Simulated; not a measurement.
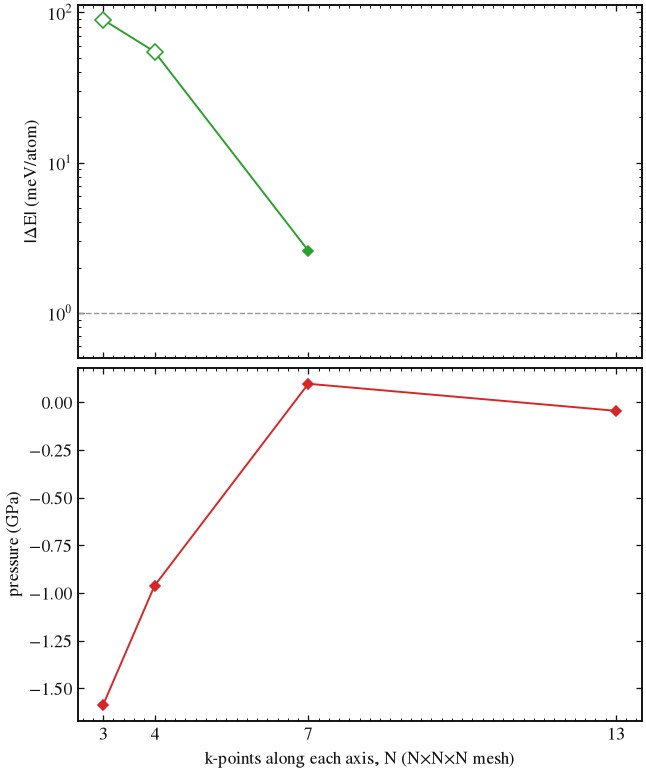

One cell, run at 4 values of the k-point mesh.
- system: BiP (F-43m, 2 atoms in the cell)
- method: unnamed code, DFT, PBE, PAW with the program's default frozen-core files, scalar-relativistic; cutoff 420 eV, Fermi–Dirac smearing of 0.05 eV
ΔE is the free energy less its value at the densest setting, 13×13×13.
Dashed lines or grey bands mark the tolerance: 1 meV/atom.
On logarithmic panels, open markers lie below the reference value and filled ones above.

> What is enough for the free energy to 1 meV/atom?

The free energy at the last setting but one, 7×7×7, is still more than 1 meV/atom from the densest setting's value, so the scan doesn't show it converged. It is off by 89 meV/atom at 3×3×3, 55 meV/atom at 4×4×4 and 2.6 meV/atom at 7×7×7.

> How does the pressure behave (tolerance 0.1 GPa)?

The pressure at the last setting but one, 7×7×7, is still more than 0.1 GPa from the densest setting's value, so the scan doesn't show it converged. It is −1.59 GPa at 3×3×3, −0.96 GPa at 4×4×4, 0.10 GPa at 7×7×7 and −0.05 GPa at 13×13×13.

Cost: 4 timed runs behind this (inputs of 2 atoms) took 4.5 to 10 s of wall time each, on one thread (processor not recorded). The program was a development build.
